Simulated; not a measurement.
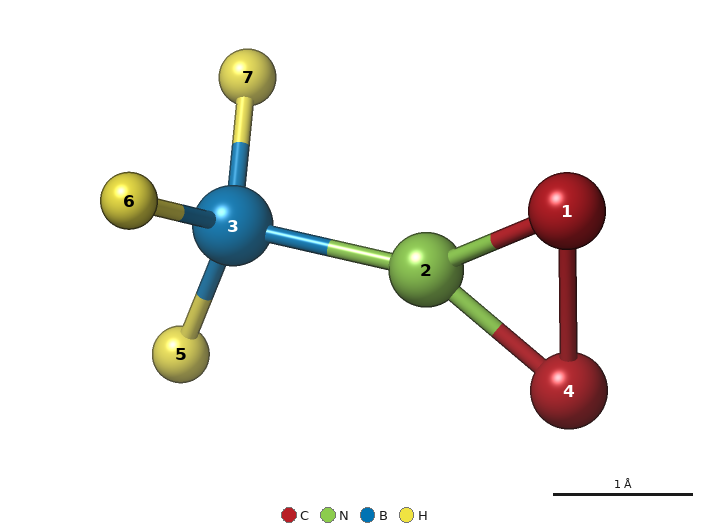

The view is orthographic, and the bar gives the scale. The species has charge −1 and is a spin singlet. The geometry was computed by an optimisation with PBE-D4/def2-SVPD. No frequency run is at hand to confirm it as a minimum.

Reconstruct the coordinates (Å) as seen: x to the right, y up, z towards the viewer, origin at the mean of the atomic positions.

```xyz
7
C2H3BN
C    1.67   0.26   1.04
N    0.65  -0.16   0.26
B   -0.75   0.15  -0.31
C    1.68  -1.04   0.32
H   -1.12  -0.77  -1.04
H   -1.49   0.33   0.66
H   -0.64   1.22  -0.93
```

The run behind this (7 atoms in its input) took 7.5 s on 2 threads of Arm Neoverse V2. The host was shared, and the program was a development build.
